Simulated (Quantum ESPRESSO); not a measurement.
# PbF₂: electron bands

A single layer of PbF₂ with a hexagonal cell, 2.4 Å from its lowest to its highest nuclei, with a = 3.702 Å in the plane. These bands were calculated in Quantum ESPRESSO with the PBE functional (a plane-wave cutoff of 1034 eV). Dots are the computed points. Zero is the top of the valence band.

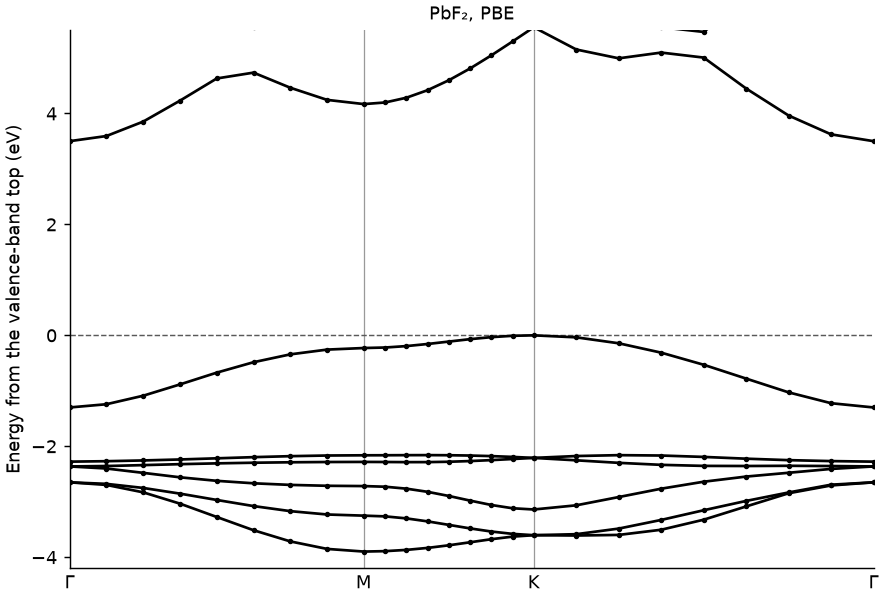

Along this path the valence-band top lies at K and the conduction-band bottom at Γ. The gap between them is 3.50 eV and indirect; the smallest vertical gap is 4.40 eV, at M. The uppermost valence band stands alone and spans 1.3 eV. A gap of 0.9 eV parts them from the next set. Gaps from PBE tend to fall short of measured ones, often by a third or more. Spin–orbit coupling is left out.

Measured cost of this study's runs, whether or not they are used above (Quantum ESPRESSO's pw.x, PBE, PbF2, 3 atoms, cutoff 76 Ry), all on 4 MPI ranks of Arm Neoverse V2, shared host:

| run | k-mesh | wall time |
| --- | --- | --- |
| SCF | 9×9×1 | 13 s |
| bands at fixed density | – | 6.8 s |

Each time is that of one step. Some steps read the files of earlier runs, which need not all be listed here.

[This study's Quantum ESPRESSO runs used version 7.5.]
